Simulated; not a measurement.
# Geometry relaxation, with input and output: InSiH$_{5}$Cl$_{2}$O

System: InSiH$_{5}$Cl$_{2}$O.
Method: RKS B3LYP-D4/def2-SVP.

The input holds or restrains some coordinates. It belongs to a series of runs on one base structure; here: pulled along the bonds that form and break, towards end A. Figures and captions count atoms from 1; the log counts them from 0 in places.

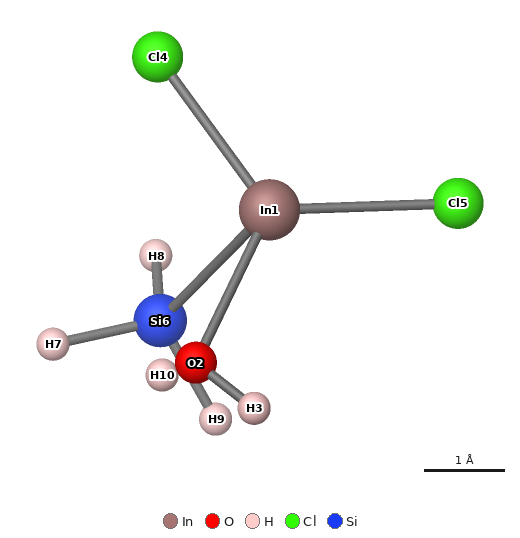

Fig. 1: The structure as given in the input (ball-and-stick view, seen at a tilt; atoms are numbered from 1 in the order of the input). Sticks mark near contacts.

### Summary

- outcome: converged under the restraints of the input
- total energy: −40219.2357 eV
- mean-field energy: −40218.8388 eV
- largest force (length of the vector) at the end, held atoms and coordinates included: 0.477 eV/Å
- hardware: 4 threads of AMD EPYC (Zen 5), 32 GiB of memory available, shared host
- wall time: 11 s (CPU time 37 s)
- peak memory: 0.36 GiB

### The input
```yaml
crystal:
  periodic: [false, false, false]
  atoms:
    - { symbol: In, position_ang: [0.0, 0.0, 0.0] }
    - { symbol: O, position_ang: [0.0, 0.0, 2.34] }
    - { symbol: H, position_ang: [-0.9095, -0.2814, 2.6771] }
    - { symbol: Cl, position_ang: [2.113, 0.0, -1.22] }
    - { symbol: Cl, position_ang: [-2.113, 0.0, -1.22] }
    - { symbol: Si, position_ang: [0.6036, 2.6169, 0.8924] }
    - { symbol: H, position_ang: [1.6973, 2.5624, 1.8579] }
    - { symbol: H, position_ang: [1.0007, 3.4405, -0.2459] }
    - { symbol: H, position_ang: [-0.5755, 3.1998, 1.526] }
    - { symbol: H, position_ang: [0.3006, 1.3033, 2.1291] }
basis:
  gaussian: { orbitals: def2-SVP }
hamiltonian:
  xc: b3lyp
  dispersion: d4
relax:
  f_tol: 0.15
  max_steps: 25
  restrain:
    - { distance: [0, 5], at: 3.73, k: 30.0 }
    - { distance: [9, 1], at: 2.21, k: 30.0 }
    - { distance: [0, 1], at: 1.99, k: 30.0 }
    - { distance: [9, 5], at: 1.46, k: 30.0 }
```

Launch command:
```bash
dft run input.yaml --threads 4 --pin off --max-ram 5120MiB --backend cpu --events-out ev --progress --plain --runs-dir out
```

### Output
```
The last accepted step is kept in [file] (removed where the run ends without a failure and the disk answers)
Engine: dft, x86_64-unknown-linux-gnu
Functional definition: B3LYP
  parameter a0 = 0.2
  parameter ax = 0.72
  parameter ac = 0.81
  exchange = (1 - a0 - ax)*slater_x + ax*b88_x + a0*exact_x
  correlation = (1 - ac)*vwn_rpa_c + ac*lyp_c
1289 factors; integrals over basis functions are off by at most 3.5e-4 eV
mean field evaluation 1: about -40210.9456 eV, gradient 5.2e1 eV
mean field evaluation 2: about -40173.3111 eV, gradient 1.3e2 eV
mean field evaluation 4: about -40216.4373 eV, gradient 9.8e0 eV
mean field evaluation 8: about -40216.7076 eV, gradient 2.1e-1 eV
mean field evaluation 16: about -40216.7077 eV, gradient 2.4e-5 eV
mean field -40216.70768977 eV, -1477.9367477355 hartree, gradient 2.4e-5 eV, S^2 0.000000; 0 other end points of the search recorded, 0 dependent functions left out
the calculation of the forces begins
reference -40216.70799535 eV, -1477.9367589653 hartree; 41, 41 occupied and 78, 78 virtual orbitals, 1289 factors
relax step   1: F+E_penalty+E_count = -40217.14241341 eV  Δ(F+E_penalty+E_count) = +0.000e0 eV  max|allowed force component| = 3.659e0 eV/Å  E_restraint = 27.02464841 eV  max|allowed force component, restraints' pulls added| = 2.901e1 eV/Å  Δτ_max = 0.0000 Å  (28 SCF iters, accepted)
  distance In 0 - Si 5 = 2.8300 Å
  distance H 9 - O 1 = 1.3540 Å
  distance In 0 - O 1 = 2.3400 Å
  distance H 9 - Si 5 = 1.8294 Å
these checks for a lower state are left out or cut short: starts, cluster_reference, orbital_swaps, neighbouring_geometries, increment
1289 factors; integrals over basis functions are off by at most 6.6e-4 eV
mean field -40216.00763508 eV, -1477.9110212002 hartree, gradient 1.5e-5 eV, S^2 0.000000; 0 other end points of the search recorded, 0 dependent functions left out
[... from here on the field's lines of each further geometry are left out, up to the last ...]
relax step   2: F+E_penalty+E_count = -40216.43204890 eV  Δ(F+E_penalty+E_count) = +7.104e-1 eV  max|allowed force component| = 1.823e0 eV/Å  E_restraint = 11.27086727 eV  max|allowed force component, restraints' pulls added| = 1.989e1 eV/Å  Δτ_max = 0.1914 Å  (36 SCF iters, accepted)
relax step   3: F+E_penalty+E_count = -40216.59421546 eV  Δ(F+E_penalty+E_count) = -1.622e-1 eV  max|allowed force component| = 2.071e0 eV/Å  E_restraint = 2.34391702 eV  max|allowed force component, restraints' pulls added| = 7.410e0 eV/Å  Δτ_max = 0.1991 Å  (35 SCF iters, accepted)
relax step   4: F+E_penalty+E_count = -40217.76236226 eV  Δ(F+E_penalty+E_count) = -1.168e0 eV  max|allowed force component| = 1.536e0 eV/Å  E_restraint = 0.07914775 eV  max|allowed force component, restraints' pulls added| = 1.915e0 eV/Å  Δτ_max = 0.1914 Å  (30 SCF iters, accepted)
relax step   5: F+E_penalty+E_count = -40218.68874545 eV  Δ(F+E_penalty+E_count) = -9.264e-1 eV  max|allowed force component| = 9.795e-1 eV/Å  E_restraint = 0.03665687 eV  max|allowed force component, restraints' pulls added| = 1.291e0 eV/Å  Δτ_max = 0.1969 Å  (28 SCF iters, accepted)
relax step   6: F+E_penalty+E_count = -40219.12919126 eV  Δ(F+E_penalty+E_count) = -4.404e-1 eV  max|allowed force component| = 4.485e-1 eV/Å  E_restraint = 0.03271790 eV  max|allowed force component, restraints' pulls added| = 7.416e-1 eV/Å  Δτ_max = 0.1949 Å  (28 SCF iters, accepted)
relax step   7: F+E_penalty+E_count = -40219.20795581 eV  Δ(F+E_penalty+E_count) = -7.876e-2 eV  max|allowed force component| = 1.234e0 eV/Å  E_restraint = 0.01094484 eV  max|allowed force component, restraints' pulls added| = 1.176e0 eV/Å  Δτ_max = 0.1931 Å  (27 SCF iters, accepted)
relax step   8: F+E_penalty+E_count = -40219.22559314 eV  Δ(F+E_penalty+E_count) = -1.764e-2 eV  max|allowed force component| = 9.322e-1 eV/Å  E_restraint = 0.00938585 eV  max|allowed force component, restraints' pulls added| = 8.607e-1 eV/Å  Δτ_max = 0.1253 Å  (28 SCF iters, accepted)
the calculation of the forces begins
reference -40218.83882106 eV, -1478.0150653660 hartree; 41, 41 occupied and 78, 78 virtual orbitals, 1289 factors
relax step   9: F+E_penalty+E_count = -40219.23540885 eV  Δ(F+E_penalty+E_count) = -9.816e-3 eV  max|allowed force component| = 4.557e-1 eV/Å  E_restraint = 0.00801064 eV  max|allowed force component, restraints' pulls added| = 1.024e-1 eV/Å  Δτ_max = 0.0774 Å  (27 SCF iters, accepted)
```

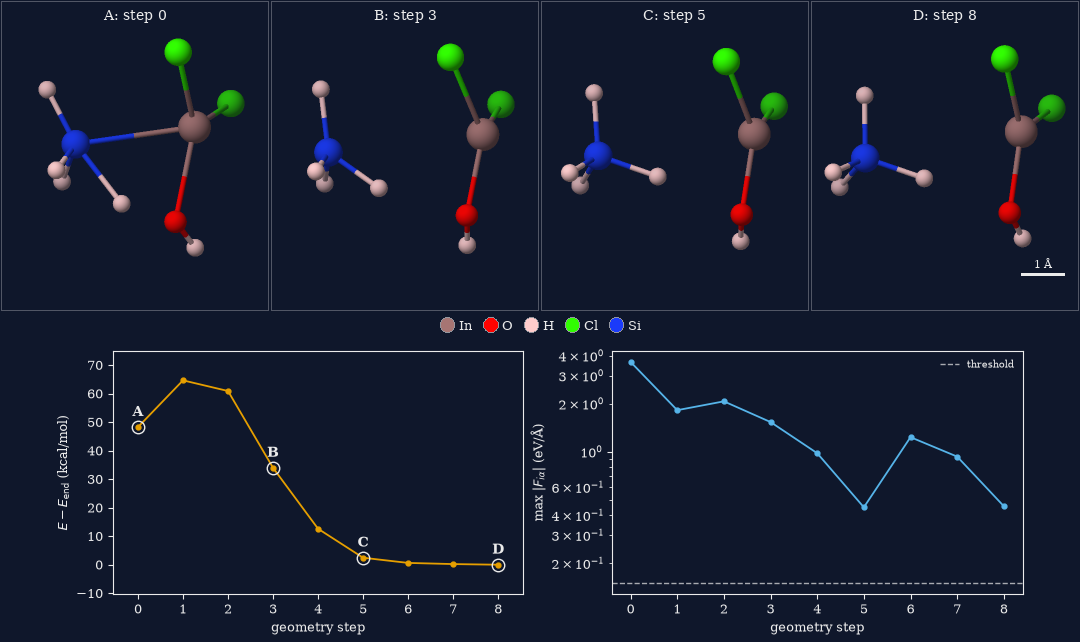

Fig. 2: Frames of the restrained relaxation (ball-and-stick view, seen at a tilt) above the curves, on which the letters mark them (the first geometry is step 0 here and step 1 in the log).

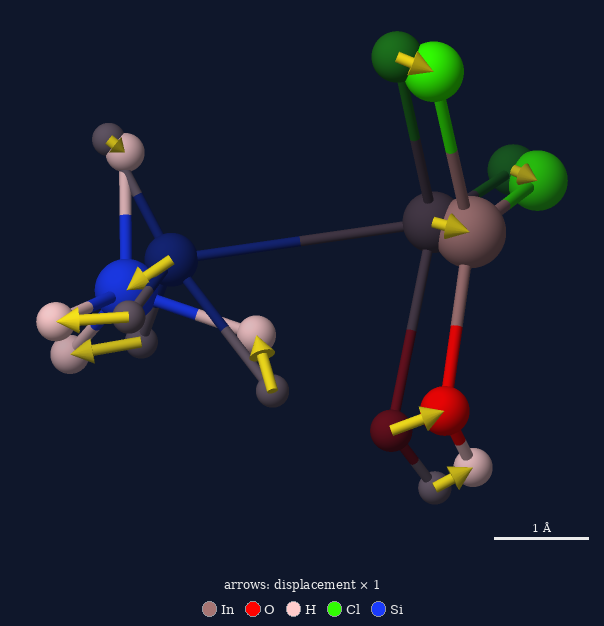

Fig. 3: Start (faint) and end (solid) with the displacements as yellow arrows, at true length (ball-and-stick view, seen at a tilt). The two geometries are laid on each other by the best rigid fit. After 8 geometry steps the energy has fallen by 48.3 kcal/mol. The largest force component goes from 3.7 to 0.46 eV/Å. The atom that moves furthest after the best rigid fit is H7 (0.78 Å). Largest moves by element: H 0.78 Å, O 0.61 Å, Si 0.58 Å, Cl 0.42 Å, In 0.41 Å. Among the contacts that change: In1–Si6 2.830 → 3.728 Å, Si6–H10 1.829 → 1.478 Å, In1–O2 2.340 → 1.992 Å, In1–Cl4 2.440 → 2.337 Å. Bonds break: In1–Si6 (2.83 → 3.73 Å). Among the angles that change: H8–Si6–H10 167.7° → 110.1°, H7–Si6–H10 69.5° → 108.4°, H9–Si6–H10 81.9° → 108.4°. (Atoms are counted from 1 in the order of the input.)

```
  distance In 0 - Si 5 = 3.7279 Å
  distance H 9 - O 1 = 2.2244 Å
  distance In 0 - O 1 = 1.9925 Å
  distance H 9 - Si 5 = 1.4778 Å
1289 factors; integrals over basis functions are off by at most 6.7e-4 eV
mean field -40218.83850426 eV, -1478.0150537238 hartree, gradient 1.4e-5 eV, S^2 0.000000; 1 other end points of the search recorded, 0 dependent functions left out
the calculation of the forces begins
reference -40218.83882106 eV, -1478.0150653660 hartree; 41, 41 occupied and 78, 78 virtual orbitals, 1289 factors
Total energy: -40219.23572565 eV, -1478.0296513405 hartree
Atom 0 at    -0.071842    -0.403711     0.042132 Å, force    -0.048238     0.028653    -0.069137 eV/Å
Atom 1 at    -0.093723    -0.520199     2.031098 Å, force     0.027899    -0.392698     0.156174 eV/Å
Atom 2 at    -0.989610    -0.634934     2.381260 Å, force    -0.051249    -0.015764    -0.014338 eV/Å
Atom 3 at     1.941557    -0.375847    -1.144697 Å, force    -0.001026     0.007622     0.035392 eV/Å
Atom 4 at    -2.101320    -0.293306    -1.140088 Å, force     0.006133     0.002533    -0.010252 eV/Å
Atom 5 at     0.690099     3.018008     1.310283 Å, force     0.124396     0.455737    -0.068905 eV/Å
Atom 6 at     1.943952     3.271371     2.070829 Å, force     0.005609     0.004225    -0.008219 eV/Å
Atom 7 at     0.917236     3.261693    -0.141786 Å, force    -0.004486    -0.015999    -0.017061 eV/Å
Atom 8 at    -0.405113     3.904473     1.795628 Å, force     0.010387     0.004161     0.000341 eV/Å
Atom 9 at     0.285964     1.613953     1.531941 Å, force    -0.069425    -0.078472    -0.003994 eV/Å
Dipole moment:    -0.196892     0.040340     0.284423 e Å
```

### Trajectory as extended XYZ (Å, eV, eV/Å), 9 frames, from step=1 to step=9
```
10
Properties=species:S:1:pos:R:3:forces:R:3 step=1 energy=-40217.14241
In    0.0000    0.0000    0.0000    0.2780   1.7360  -0.0472
O     0.0000    0.0000    2.3400   -0.4499   1.0266  -0.6300
H    -0.9095   -0.2814    2.6771    1.2823   1.0384  -0.1489
Cl    2.1130    0.0000   -1.2200   -0.4292  -0.5338   0.2393
Cl   -2.1130    0.0000   -1.2200    0.6351  -0.3668   0.5083
Si    0.6036    2.6169    0.8924   -0.5039  -0.3066  -0.5913
H     1.6973    2.5624    1.8579    0.6278   0.2953   0.6142
H     1.0007    3.4405   -0.2459    0.1847   0.1006  -0.5007
H    -0.5755    3.1998    1.5260   -0.4287   0.6697   0.3645
H     0.3006    1.3033    2.1291   -1.1961  -3.6595   0.1918
10
Properties=species:S:1:pos:R:3:forces:R:3 step=2 energy=-40216.43205
In   -0.0395   -0.1861    0.0210    0.5614   1.3679   0.8619
O    -0.0249   -0.1274    2.2555   -0.7974  -0.1868  -0.7155
H    -0.9112   -0.2777    2.6818    0.8226   0.0343  -0.4323
Cl    2.1038   -0.0091   -1.2149   -0.9513  -0.3733   0.5723
Cl   -2.1073   -0.0068   -1.2144    0.5430  -0.2754   0.3857
Si    0.6304    2.7500    0.9891   -0.4331  -0.9226  -0.1269
H     1.7188    2.5692    1.8800    1.5603   1.0061   1.1261
H     1.0037    3.4450   -0.2504    0.0319  -0.3882  -0.4739
H    -0.5931    3.2184    1.5406   -0.9676   1.4408   0.6256
H     0.3364    1.4660    2.0483   -0.3697  -1.7027  -1.8230
10
Properties=species:S:1:pos:R:3:forces:R:3 step=3 energy=-40216.59421
In   -0.0657   -0.3335    0.0663    0.4375   0.9616   0.6238
O    -0.0675   -0.2957    2.1755   -0.0580  -0.6692  -0.7224
H    -0.9113   -0.2938    2.6717    0.1408  -0.2158  -0.6136
Cl    2.0782   -0.0133   -1.1988   -1.2974  -0.3452   0.8403
Cl   -2.0960   -0.0101   -1.2072    0.6240  -0.2350   0.3909
Si    0.6548    2.8643    1.0712   -0.1651  -0.4456  -0.2122
H     1.7562    2.6003    1.9032    2.0708   1.4469   1.2814
H     1.0017    3.4288   -0.2597   -0.1364  -0.7621  -0.2261
H    -0.6127    3.2545    1.5528   -1.1817   1.8280   0.6740
H     0.3795    1.6400    1.9618   -0.4346  -1.5637  -2.0360
10
Properties=species:S:1:pos:R:3:forces:R:3 step=4 energy=-40217.76236
In   -0.0885   -0.4536    0.1027    0.4040   0.9814  -0.4192
O    -0.0791   -0.4689    2.1044   -0.3423  -0.5737   0.5247
H    -0.9133   -0.3187    2.6053    0.4685  -0.2020  -0.7494
Cl    1.9879   -0.0337   -1.1366   -0.9664  -0.3852   0.6547
Cl   -2.0579   -0.0237   -1.1865    0.3698  -0.2328   0.2697
Si    0.6814    2.9713    1.1588   -0.0642  -0.8256  -0.3547
H     1.8566    2.7528    1.9605    1.1910   1.4462   0.7594
H     0.9837    3.3625   -0.2660   -0.1806  -0.5644   0.3064
H    -0.6306    3.3891    1.5866   -0.4972   1.5357   0.4890
H     0.3768    1.6642    1.8074   -0.3826  -1.1796  -1.4805
10
Properties=species:S:1:pos:R:3:forces:R:3 step=5 energy=-40218.68874
In   -0.0884   -0.4743    0.0933    0.0559   0.7109   0.0043
O    -0.0738   -0.5495    2.0904   -0.3205  -0.4865   0.4542
H    -0.9078   -0.3340    2.5608    0.3919  -0.2070  -0.5788
Cl    1.9262   -0.0781   -1.0914   -0.2446  -0.2592   0.2050
Cl   -2.0406   -0.0505   -1.1706    0.0746  -0.1628   0.0972
Si    0.6834    2.9721    1.2037   -0.0965  -0.9342  -0.0640
H     1.9143    2.9229    2.0153    0.2420   0.9795   0.2600
H     0.9684    3.3172   -0.2332   -0.1134  -0.3009   0.3081
H    -0.6081    3.5395    1.6338    0.1156   0.8870   0.2848
H     0.3436    1.5762    1.6344   -0.1050  -0.2269  -0.9710
10
Properties=species:S:1:pos:R:3:forces:R:3 step=6 energy=-40219.12919
In   -0.1021   -0.4787    0.0814    0.0149   0.4268  -0.0127
O    -0.0579   -0.5953    2.0728   -0.2293  -0.4485   0.2978
H    -0.9111   -0.3874    2.4966    0.1933  -0.1372  -0.2486
Cl    1.9163   -0.1697   -1.0723   -0.0056  -0.1673   0.0229
Cl   -2.0654   -0.1012   -1.1584   -0.0157  -0.1078   0.0372
Si    0.6784    2.9578    1.2482   -0.0021  -0.1444   0.0868
H     1.9271    3.1105    2.0667   -0.2654   0.3178  -0.0645
H     0.9535    3.2778   -0.1859   -0.0447  -0.1126   0.1221
H    -0.5433    3.7049    1.6996    0.3625   0.1466   0.0658
H     0.3216    1.5229    1.4878   -0.0080   0.2266  -0.3068
10
Properties=species:S:1:pos:R:3:forces:R:3 step=7 energy=-40219.20796
In   -0.1037   -0.4258    0.0449    0.1271   0.1343  -0.1728
O    -0.0402   -0.5521    2.0340   -1.2344  -0.4433   0.6419
H    -0.9581   -0.5595    2.4224    1.1313  -0.0206  -0.4762
Cl    1.9477   -0.3478   -1.1014   -0.1575  -0.0391   0.0599
Cl   -2.1266   -0.1995   -1.1396    0.0776  -0.0350   0.0424
Si    0.6852    2.9930    1.2823    0.0935   0.4651   0.1543
H     1.9124    3.2543    2.0993   -0.1270   0.0177  -0.1059
H     0.9497    3.2757   -0.1550   -0.0119  -0.0331  -0.0144
H    -0.4638    3.8292    1.7599    0.1509  -0.0415  -0.0561
H     0.3145    1.5739    1.4898   -0.0495  -0.0044  -0.0730
10
Properties=species:S:1:pos:R:3:forces:R:3 step=8 energy=-40219.22559
In   -0.0993   -0.4047    0.0488    0.0538   0.0715  -0.0519
O    -0.0605   -0.5232    2.0390   -0.9322  -0.5721   0.4742
H    -0.9671   -0.6826    2.4008    0.8284   0.1432  -0.2979
Cl    1.9299   -0.3925   -1.1114    0.0107  -0.0024  -0.0138
Cl   -2.1173   -0.2176   -1.1363   -0.0189  -0.0106  -0.0096
Si    0.6912    3.0175    1.2922    0.1016   0.4514   0.0128
H     1.9188    3.2891    2.0943   -0.0408   0.0029  -0.0403
H     0.9527    3.2818   -0.1496   -0.0064  -0.0228  -0.0206
H    -0.4423    3.8706    1.7585    0.0595  -0.0123  -0.0195
H     0.3111    1.6030    1.5002   -0.0556  -0.0488  -0.0334
10
Properties=species:S:1:pos:R:3:forces:R:3 step=9 energy=-40219.23541
In   -0.0718   -0.4037    0.0421   -0.0482   0.0287  -0.0691
O    -0.0937   -0.5202    2.0311    0.0279  -0.3927   0.1562
H    -0.9896   -0.6349    2.3813   -0.0512  -0.0158  -0.0143
Cl    1.9416   -0.3758   -1.1447   -0.0010   0.0076   0.0354
Cl   -2.1013   -0.2933   -1.1401    0.0061   0.0025  -0.0103
Si    0.6901    3.0180    1.3103    0.1244   0.4557  -0.0689
H     1.9440    3.2714    2.0708    0.0056   0.0042  -0.0082
H     0.9172    3.2617   -0.1418   -0.0045  -0.0160  -0.0171
H    -0.4051    3.9045    1.7956    0.0104   0.0042   0.0003
H     0.2860    1.6140    1.5319   -0.0694  -0.0785  -0.0040
```
